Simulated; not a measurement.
# Si on the Au(111) surface

Si atoms on one face of an Au(111) slab of four planes, one for every nine atoms of the outermost plane. The atoms were relaxed with PBE. Deeper planes are drawn paler.

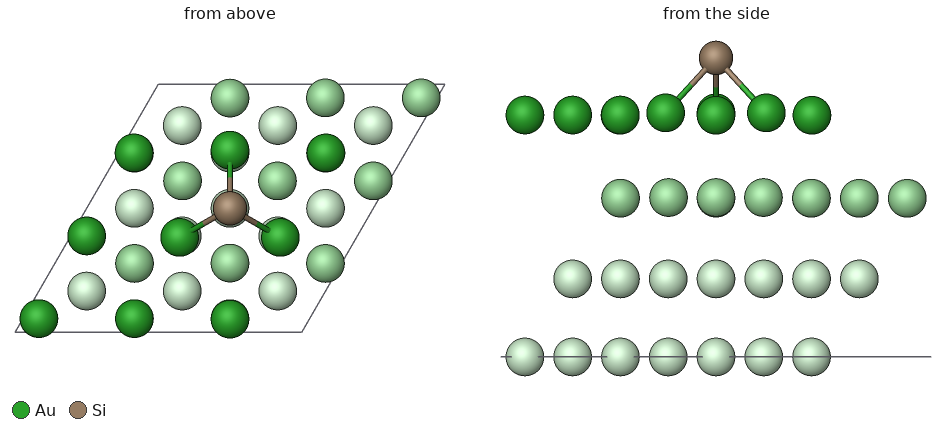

Each Si sits in a hollow between three atoms, 1.71 Å above the outermost plane of Au, with Si–Au distances of 2.41 Å. No atom of the second plane lies below it, which makes it the fcc hollow. Whether another site would be lower in energy isn't told by this run.

Run time: 14 min on 4 threads of Arm Neoverse V1, shared host (relaxation of atoms, PBE, SiAu36, 37 atoms, k-mesh 4×4×1, cutoff 420 eV).
